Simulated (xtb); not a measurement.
# Frequency calculation of C2H6AlBrS2 (part 1 of 2)

The run: frequency calculation of C2H6AlBrS2. Method and program: GFN2-xTB (xtb 6.7.1).

The geometry was optimised with GFN2-xTB.

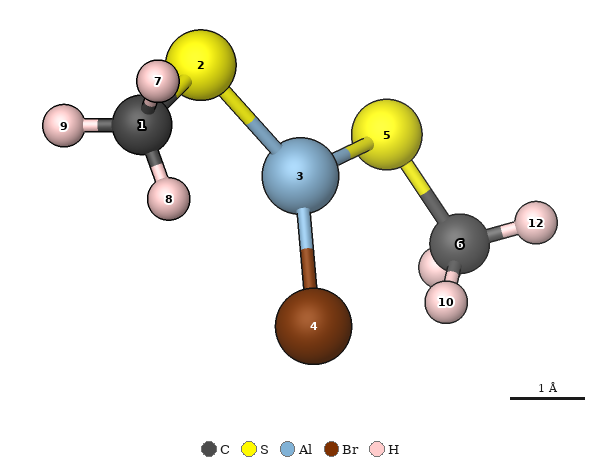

Figure 1. The input geometry (ball-and-stick view, seen at a tilt; atoms are numbered from 1 in the order of the input). Sticks mark near contacts.

The input (struc.xyz)
```
12
C2H6AlBrS2
C     -3.11490     0.58675     0.42126
S     -1.64127     0.54281     1.52156
Al     0.02651     0.02601     0.19210
Br    -0.28767    -0.32601    -2.02844
S      2.01232    -0.13305     1.11247
C      3.13533    -0.56151    -0.28020
H     -3.82754    -0.13845     0.80028
H     -2.85274     0.34939    -0.60728
H     -3.53572     1.58535     0.47702
H      2.59028    -0.66509    -1.21569
H      3.87163     0.23108    -0.36411
H      3.62376    -1.49729    -0.02896
```

File xcontrol
```
$chrg 0
$spin 0
$hess
   step=0.002
$end
```

Launched with:
```bash
xtb struc.xyz --gfn 2 --input xcontrol --hess -P 1 > struc.out
```

Output
```
* xtb version 6.7.1
   ID    Z sym.   atoms
    1    6 C      1, 6
    2   16 S      2, 5
    3   13 Al     3
    4   35 Br     4
    5    1 H      7-12

           -------------------------------------------------
          |                Calculation Setup                |
           -------------------------------------------------

          program call               : xtb struc.xyz --gfn 2 --input xcontrol --hess -P 1
          coordinate file            : struc.xyz
          omp threads                :                     1

           -------------------------------------------------
          |                 G F N 2 - x T B                 |
           -------------------------------------------------

      * Hamiltonian:
        H0-scaling (s, p, d)           1.850000    2.230000    2.230000
        zeta-weighting                 0.500000
      * Dispersion:
        s8                             2.700000
        a1                             0.520000
        a2                             5.000000
        s9                             5.000000
      * Repulsion:
        kExp                           1.500000    1.000000
        rExp                           1.000000
      * Coulomb:
        alpha                          2.000000
        third order                    shell-resolved
        anisotropic                    true
        a3                             3.000000
        a5                             4.000000
        cn-shift                       1.200000
        cn-exp                         4.000000
        max-rad                        5.000000

          ...................................................
          :                      SETUP                      :
          :.................................................:
          :  # basis functions                  54          :
          :  # atomic orbitals                  50          :
          :  # shells                           22          :
          :  # electrons                        36          :
          :  max. iterations                   250          :
          :  Hamiltonian                  GFN2-xTB          :
          :  restarted?                      false          :
          :  GBSA solvation                  false          :
          :  PC potential                    false          :
          :  electronic temp.          300.0000000     K    :
          :  accuracy                    1.0000000          :
          :  -> integral cutoff          0.2500000E+02      :
          :  -> integral neglect         0.1000000E-07      :
          :  -> SCF convergence          0.1000000E-05 Eh   :
          :  -> wf. convergence          0.1000000E-03 e    :
          :  Broyden damping             0.4000000          :
          :  net charge                          0          :
          :  unpaired electrons                  0          :
          ...................................................

 iter      E             dE          RMSdq      gap      omega  full diag
   1    -19.1565688 -0.191566E+02  0.890E+00    4.45       0.0  T
   2    -19.2337062 -0.771374E-01  0.451E+00    3.55       1.0  T
   3    -19.2353266 -0.162042E-02  0.171E+00    3.69       1.0  T
   4    -19.2446784 -0.935177E-02  0.101E+00    3.32       1.0  T
   5    -19.2449372 -0.258820E-03  0.514E-01    3.44       1.0  T
   6    -19.2461049 -0.116773E-02  0.368E-01    3.35       1.0  T
   7    -19.2461572 -0.522935E-04  0.247E-01    3.35       1.0  T
   8    -19.2462580 -0.100790E-03  0.175E-01    3.38       1.0  T
   9    -19.2462120  0.460355E-04  0.235E-01    3.40       1.0  T
  10    -19.2462866 -0.746047E-04  0.501E-02    3.38       1.0  T
  11    -19.2462816  0.503238E-05  0.352E-02    3.38       1.0  T
  12    -19.2462879 -0.634696E-05  0.772E-03    3.38       3.7  T
  13    -19.2462883 -0.437438E-06  0.231E-03    3.38      12.5  T
  14    -19.2462883  0.286622E-08  0.186E-03    3.38      15.5  T
  15    -19.2462883 -0.483467E-08  0.370E-04    3.38      78.1  T
  16    -19.2462883 -0.149960E-10  0.962E-05    3.38     300.1  T

   *** convergence criteria satisfied after 16 iterations ***

         #    Occupation            Energy/Eh            Energy/eV
      -------------------------------------------------------------
         1        2.0000           -0.8477260             -23.0678
       ...           ...                  ...                  ...
        12        2.0000           -0.4821108             -13.1189
        13        2.0000           -0.4449149             -12.1067
        14        2.0000           -0.4424489             -12.0396
        15        2.0000           -0.4281918             -11.6517
        16        2.0000           -0.4040875             -10.9958
        17        2.0000           -0.3960855             -10.7780
        18        2.0000           -0.3949946             -10.7484 (HOMO)
        19                         -0.2708932              -7.3714 (LUMO)
        20                         -0.2359393              -6.4202
        21                         -0.2048058              -5.5730
        22                         -0.2044742              -5.5640
        23                         -0.1144649              -3.1147
       ...                                ...                  ...
        50                          1.7194000              46.7873
      -------------------------------------------------------------
                  HL-Gap            0.1241014 Eh            3.3770 eV
             Fermi-level           -0.3329439 Eh           -9.0599 eV

 SCC (total)                   0 d,  0 h,  0 min,  0.033 sec
 SCC setup                      ...        0 min,  0.000 sec (  0.525%)
 Dispersion                     ...        0 min,  0.000 sec (  0.374%)
 classical contributions        ...        0 min,  0.000 sec (  0.095%)
 integral evaluation            ...        0 min,  0.004 sec ( 13.377%)
 iterations                     ...        0 min,  0.019 sec ( 57.638%)
 molecular gradient             ...        0 min,  0.009 sec ( 27.111%)
 printout                       ...        0 min,  0.000 sec (  0.751%)

         :::::::::::::::::::::::::::::::::::::::::::::::::::::
         ::                     SUMMARY                     ::
         :::::::::::::::::::::::::::::::::::::::::::::::::::::
         :: total energy             -19.097415065395 Eh    ::
         :: gradient norm              0.000047241329 Eh/a0 ::
         :: HOMO-LUMO gap              3.376970976137 eV    ::
         ::.................................................::
         :: SCC energy               -19.246282536773 Eh    ::
         :: -> isotropic ES            0.041306363281 Eh    ::
         :: -> anisotropic ES          0.002203788354 Eh    ::
         :: -> anisotropic XC          0.004472894113 Eh    ::
         :: -> dispersion             -0.009703095254 Eh    ::
         :: repulsion energy           0.148867471379 Eh    ::
         :: add. restraining           0.000000000000 Eh    ::
         :: total charge               0.000000000000 e     ::
         :::::::::::::::::::::::::::::::::::::::::::::::::::::

           -------------------------------------------------
          |                Numerical Hessian                |
           -------------------------------------------------
step length          :   0.00200
SCC accuracy         :   0.30000
Hessian scale factor :   1.00000
frozen atoms in %    :   0.00000    0
RMS gradient         :   0.00005
estimated CPU  time      0.03 min

writing file <hessian>.

 projected vibrational frequencies (cm⁻¹)
eigval :       -0.00    -0.00    -0.00     0.00     0.00     0.00
eigval :       40.49    46.89    77.09    86.28    89.23    93.55
eigval :      161.58   165.31   175.48   298.11   544.24   554.15
eigval :      691.73   695.25   937.15   939.23   945.97   947.67
eigval :     1318.93  1321.00  1433.54  1433.68  1451.13  1451.46
eigval :     3004.23  3004.44  3046.90  3047.54  3049.76  3050.10
           -------------------------------------------------
          |                Property Printout                |
           -------------------------------------------------

    * Orbital Energies and Occupations

         #    Occupation            Energy/Eh            Energy/eV
      -------------------------------------------------------------
         1        2.0000           -0.8477257             -23.0678
       ...           ...                  ...                  ...
         6        2.0000           -0.5314454             -14.4614
         7        2.0000           -0.5181364             -14.0992
         8        2.0000           -0.5160637             -14.0428
         9        2.0000           -0.5151271             -14.0173
        10        2.0000           -0.5015325             -13.6474
        11        2.0000           -0.4876709             -13.2702
        12        2.0000           -0.4821107             -13.1189
        13        2.0000           -0.4449146             -12.1067
        14        2.0000           -0.4424486             -12.0396
        15        2.0000           -0.4281918             -11.6517
        16        2.0000           -0.4040877             -10.9958
        17        2.0000           -0.3960857             -10.7780
        18        2.0000           -0.3949948             -10.7484 (HOMO)
        19                         -0.2708930              -7.3714 (LUMO)
        20                         -0.2359394              -6.4202
        21                         -0.2048059              -5.5731
        22                         -0.2044742              -5.5640
        23                         -0.1144647              -3.1147
        24                         -0.0992154              -2.6998
        25                         -0.0908263              -2.4715
        26                         -0.0904910              -2.4624
        27                         -0.0340250              -0.9259
        28                         -0.0112224              -0.3054
        29                         -0.0069481              -0.1891
       ...                                ...                  ...
        50                          1.7194001              46.7873
      -------------------------------------------------------------
                  HL-Gap            0.1241018 Eh            3.3770 eV
             Fermi-level           -0.3329439 Eh           -9.0599 eV
```

The xtb run behind this (12 atoms in its input) took 1.8 s (wall time) on one thread of Intel Xeon at 2.5 GHz (Skylake/Cascade Lake). The host was shared with other jobs, which can slow a run.
